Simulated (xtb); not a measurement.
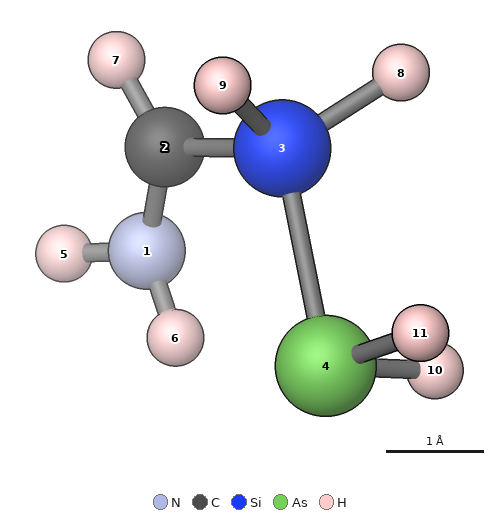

The input geometry (ball-and-stick view, seen at a tilt; atoms are numbered from 1 in the order of the input). Bond lengths as drawn: As–H 1.50 Å, As–Si 2.34 Å, C–H 1.08 Å, C–N 1.38 Å, C–Si 1.85 Å, H–N 1.01 Å and H–Si 1.48 Å.

## Geometry relaxation, with input and output: CH$_{7}$AsNSi (part 1 of 5)

System: CH$_{7}$AsNSi, multiplicity 2.
Method: GFN2-xTB (xtb 6.7.1).

The geometry comes from this level: GFN2-xTB.

**What the program printed**
```
* xtb version 6.7.1
   ID    Z sym.   atoms
    1    7 N      1
    2    6 C      2
    3   14 Si     3
    4   33 As     4
    5    1 H      5-11

           -------------------------------------------------
          |                Calculation Setup                |
           -------------------------------------------------

          program call               : xtb geom.xyz -I xtb.inp --ohess vtight --parallel 1
          coordinate file            : geom.xyz
          omp threads                :                     1

           -------------------------------------------------
          |                 G F N 2 - x T B                 |
           -------------------------------------------------

      * Hamiltonian:
        H0-scaling (s, p, d)           1.850000    2.230000    2.230000
        zeta-weighting                 0.500000
      * Dispersion:
        s8                             2.700000
        a1                             0.520000
        a2                             5.000000
        s9                             5.000000
      * Repulsion:
        kExp                           1.500000    1.000000
        rExp                           1.000000
      * Coulomb:
        alpha                          2.000000
        third order                    shell-resolved
        anisotropic                    true
        a3                             3.000000
        a5                             4.000000
        cn-shift                       1.200000
        cn-exp                         4.000000
        max-rad                        5.000000

          ...................................................
          :                      SETUP                      :
          :.................................................:
          :  # basis functions                  35          :
          :  # atomic orbitals                  33          :
          :  # shells                           17          :
          :  # electrons                        25          :
          :  max. iterations                   250          :
          :  Hamiltonian                  GFN2-xTB          :
          :  restarted?                      false          :
          :  GBSA solvation                  false          :
          :  PC potential                    false          :
          :  electronic temp.          300.0000000     K    :
          :  accuracy                    1.0000000          :
          :  -> integral cutoff          0.2500000E+02      :
          :  -> integral neglect         0.1000000E-07      :
          :  -> SCF convergence          0.1000000E-05 Eh   :
          :  -> wf. convergence          0.1000000E-03 e    :
          :  Broyden damping             0.4000000          :
          :  net charge                          0          :
          :  unpaired electrons                  1          :
          ...................................................

 iter      E             dE          RMSdq      gap      omega  full diag
   1    -12.6324508 -0.126325E+02  0.880E+00    1.20       0.0  T
   2    -12.7382396 -0.105789E+00  0.388E+00    2.48       1.0  T
   3    -12.7622280 -0.239885E-01  0.295E+00    3.05       1.0  T
   4    -12.7695336 -0.730559E-02  0.130E+00    2.89       1.0  T
   5    -12.7703486 -0.814958E-03  0.694E-01    2.92       1.0  T
   6    -12.7703513 -0.273437E-05  0.371E-01    3.00       1.0  T
   7    -12.7705668 -0.215496E-03  0.108E-01    2.95       1.0  T
   8    -12.7705711 -0.433290E-05  0.659E-02    2.94       1.0  T
   9    -12.7705743 -0.317965E-05  0.261E-02    2.95       1.2  T
  10    -12.7705754 -0.112649E-05  0.966E-03    2.95       3.1  T
  11    -12.7705756 -0.114651E-06  0.182E-03    2.94      16.6  T
  12    -12.7705756 -0.517147E-08  0.744E-04    2.94      40.5  T
  13    -12.7705756 -0.423341E-10  0.257E-04    2.94     117.2  T

   *** convergence criteria satisfied after 13 iterations ***

         #    Occupation            Energy/Eh            Energy/eV
      -------------------------------------------------------------
         1        2.0000           -0.7024871             -19.1156
       ...           ...                  ...                  ...
         7        2.0000           -0.4560014             -12.4084
         8        2.0000           -0.4290696             -11.6756
         9        2.0000           -0.4168334             -11.3426
        10        2.0000           -0.4084817             -11.1154
        11        2.0000           -0.4005565             -10.8997
        12        2.0000           -0.3524423              -9.5904
        13        1.0000           -0.2836534              -7.7186 (HOMO)
        14                         -0.1754503              -4.7742 (LUMO)
        15                         -0.1663462              -4.5265
        16                         -0.1449538              -3.9444
        17                         -0.1285344              -3.4976
        18                         -0.0957646              -2.6059
       ...                                ...                  ...
        33                          1.2495836              34.0029
      -------------------------------------------------------------
                  HL-Gap            0.1082030 Eh            2.9444 eV
             Fermi-level           -0.2737998 Eh           -7.4505 eV

 SCC (total)                   0 d,  0 h,  0 min,  0.007 sec
 SCC setup                      ...        0 min,  0.000 sec (  1.486%)
 Dispersion                     ...        0 min,  0.000 sec (  0.630%)
 classical contributions        ...        0 min,  0.000 sec (  0.256%)
 integral evaluation            ...        0 min,  0.001 sec ( 14.913%)
 iterations                     ...        0 min,  0.004 sec ( 53.868%)
 molecular gradient             ...        0 min,  0.002 sec ( 26.911%)
 printout                       ...        0 min,  0.000 sec (  1.818%)

         :::::::::::::::::::::::::::::::::::::::::::::::::::::
         ::                     SUMMARY                     ::
         :::::::::::::::::::::::::::::::::::::::::::::::::::::
         :: total energy             -12.646647205758 Eh    ::
         :: gradient norm              0.000651622053 Eh/a0 ::
         :: HOMO-LUMO gap              2.944354077660 eV    ::
         ::.................................................::
         :: SCC energy               -12.770566041040 Eh    ::
         :: -> isotropic ES            0.017314260110 Eh    ::
         :: -> anisotropic ES          0.001954332445 Eh    ::
         :: -> anisotropic XC          0.004800974293 Eh    ::
         :: -> dispersion             -0.007411593006 Eh    ::
         :: repulsion energy           0.123918835282 Eh    ::
         :: add. restraining           0.000000000000 Eh    ::
         :: total charge               0.000000000000 e     ::
         :::::::::::::::::::::::::::::::::::::::::::::::::::::

      -----------------------------------------------------------
     |                   =====================                   |
     |                        A N C O P T                        |
     |                   =====================                   |
     |               Approximate Normal Coordinate               |
     |                Rational Function Optimizer                |
      -----------------------------------------------------------
      -----------------------------------------------------------
     |                   =====================                   |
     |                        A N C O P T                        |
     |                   =====================                   |
     |               Approximate Normal Coordinate               |
     |                Rational Function Optimizer                |
      -----------------------------------------------------------

          ...................................................
          :                      SETUP                      :
          :.................................................:
          :   optimization level         verytight          :
          :   max. optcycles                   220          :
          :   ANC micro-cycles                  20          :
          :   degrees of freedom                27          :
          :.................................................:
          :   RF solver                   davidson          :
          :   write xtbopt.log                true          :
          :   linear?                        false          :
          :   energy convergence         0.1000000E-06 Eh   :
          :   grad. convergence          0.2000000E-03 Eh/α :
          :   maxmium RF displ.          1.0000000          :
          :   Hlow (freq-cutoff)         0.1000000E-01      :
          :   Hmax (freq-cutoff)         5.0000000          :
          :   S6 in model hess.         20.0000000          :
          ...................................................

generating ANC from exact Hessian ...
Using Lindh-Hessian (1995)
 Shifting diagonal of input Hessian by    1.0364696320569869E-002
 Lowest  eigenvalues of input Hessian
    0.010000    0.000000    0.000000    0.000000    0.000000    0.000000
    0.000000    0.010905    0.011359    0.011715    0.012139    0.014621
    0.018776    0.021982    0.024634    0.026936    0.030093    0.041087
 Highest eigenvalues
    0.510026    0.542328    0.843919    1.120991    1.525905    1.725151

........................................................................
.............................. CYCLE    1 ..............................
........................................................................

 iter      E             dE          RMSdq      gap      omega  full diag
   1    -12.7705756 -0.127706E+02  0.709E-05    2.94       0.0  T
   2    -12.7705756 -0.359002E-11  0.360E-05    2.94     837.0  T
   3    -12.7705756 -0.994760E-13  0.184E-05    2.94    1636.5  T
     SCC iter.                  ...        0 min,  0.001 sec
     gradient                   ...        0 min,  0.002 sec
 * total energy  :   -12.6466472 Eh     change       -0.8808776E-10 Eh
   gradient norm :     0.0006447 Eh/α   predicted     0.0000000E+00 (-100.00%)
   displ. norm   :     0.0174905 α      lambda       -0.2563610E-05
   maximum displ.:     0.0111808 α      in ANC's #5, #9, #1, ...

........................................................................
.............................. CYCLE    2 ..............................
........................................................................

 iter      E             dE          RMSdq      gap      omega  full diag
   1    -12.7704818 -0.127705E+02  0.420E-02    2.94       0.0  T
   2    -12.7704820 -0.130042E-06  0.290E-02    2.94       1.0  T
   3    -12.7704819  0.310913E-07  0.107E-02    2.94       2.8  T
   4    -12.7704820 -0.809371E-07  0.551E-03    2.94       5.5  T
   5    -12.7704820 -0.514502E-08  0.166E-03    2.94      18.2  T
   6    -12.7704820 -0.618037E-08  0.110E-03    2.94      27.5  T
   7    -12.7704820 -0.238703E-08  0.410E-04    2.94      73.5  T
   8    -12.7704820 -0.350084E-10  0.113E-04    2.94     267.6  T
     SCC iter.                  ...        0 min,  0.002 sec
     gradient                   ...        0 min,  0.002 sec
 * total energy  :   -12.6466457 Eh     change        0.1529468E-05 Eh
   gradient norm :     0.0006991 Eh/α   predicted    -0.1280756E-05 (-183.74%)
   displ. norm   :     0.0118233 α      lambda       -0.3975783E-05
   maximum displ.:     0.0058877 α      in ANC's #9, #6, #5, ...

........................................................................
.............................. CYCLE    3 ..............................
........................................................................

 iter      E             dE          RMSdq      gap      omega  full diag
   1    -12.7705110 -0.127705E+02  0.314E-02    2.94       0.0  T
   2    -12.7705110 -0.619096E-07  0.216E-02    2.94       1.4  T
   3    -12.7705110 -0.102911E-07  0.505E-03    2.94       6.0  T
   4    -12.7705110 -0.143635E-07  0.282E-03    2.94      10.7  T
   5    -12.7705110 -0.676966E-09  0.122E-03    2.94      24.6  T
   6    -12.7705110 -0.100435E-08  0.641E-04    2.94      47.0  T
   7    -12.7705110 -0.633239E-09  0.303E-04    2.94      99.5  T
     SCC iter.                  ...        0 min,  0.002 sec
     gradient                   ...        0 min,  0.002 sec
 * total energy  :   -12.6466488 Eh     change       -0.3088734E-05 Eh
   gradient norm :     0.0003712 Eh/α   predicted    -0.1988401E-05 ( -35.62%)
   displ. norm   :     0.0119294 α      lambda       -0.9873507E-06
   maximum displ.:     0.0077678 α      in ANC's #1, #4, #3, ...

........................................................................
.............................. CYCLE    4 ..............................
........................................................................

 iter      E             dE          RMSdq      gap      omega  full diag
   1    -12.7704876 -0.127705E+02  0.203E-02    2.94       0.0  T
   2    -12.7704877 -0.307731E-07  0.127E-02    2.95       2.4  T
   3    -12.7704877  0.154444E-07  0.499E-03    2.94       6.0  T
   4    -12.7704877 -0.192666E-07  0.206E-03    2.95      14.6  T
   5    -12.7704877 -0.284203E-08  0.193E-03    2.95      15.6  T
   6    -12.7704877 -0.408346E-08  0.700E-04    2.95      43.1  T
   7    -12.7704877 -0.504730E-09  0.218E-04    2.95     138.1  T
     SCC iter.                  ...        0 min,  0.002 sec
     gradient                   ...        0 min,  0.002 sec
 * total energy  :   -12.6466491 Eh     change       -0.3279067E-06 Eh
   gradient norm :     0.0004035 Eh/α   predicted    -0.4958522E-06 (  51.22%)
   displ. norm   :     0.0130314 α      lambda       -0.9972098E-06
   maximum displ.:     0.0089265 α      in ANC's #1, #6, #3, ...

........................................................................
.............................. CYCLE    5 ..............................
........................................................................

 iter      E             dE          RMSdq      gap      omega  full diag
   1    -12.7705220 -0.127705E+02  0.140E-02    2.94       0.0  T
   2    -12.7705220 -0.965031E-08  0.903E-03    2.94       3.3  T
   3    -12.7705220  0.836079E-08  0.250E-03    2.94      12.0  T
   4    -12.7705220 -0.126445E-07  0.122E-03    2.94      24.7  T
   5    -12.7705220  0.414305E-09  0.927E-04    2.94      32.5  T
   6    -12.7705220 -0.922260E-09  0.250E-04    2.94     120.7  T
     SCC iter.                  ...        0 min,  0.002 sec
     gradient                   ...        0 min,  0.002 sec
 * total energy  :   -12.6466502 Eh     change       -0.1127253E-05 Eh
   gradient norm :     0.0002070 Eh/α   predicted    -0.4977557E-06 ( -55.84%)
   displ. norm   :     0.0330503 α      lambda       -0.1651301E-05
   maximum displ.:     0.0218834 α      in ANC's #1, #3, #6, ...

........................................................................
.............................. CYCLE    6 ..............................
........................................................................
```

Time and hardware: the xtb run behind this (11 atoms in its input) took 0.55 s on one thread of Intel Xeon Platinum 8488C (Sapphire Rapids). The command was `xtb geom.xyz -I xtb.inp --ohess vtight --parallel 1 | tee geom.out`. The host was shared, so the time is rough.
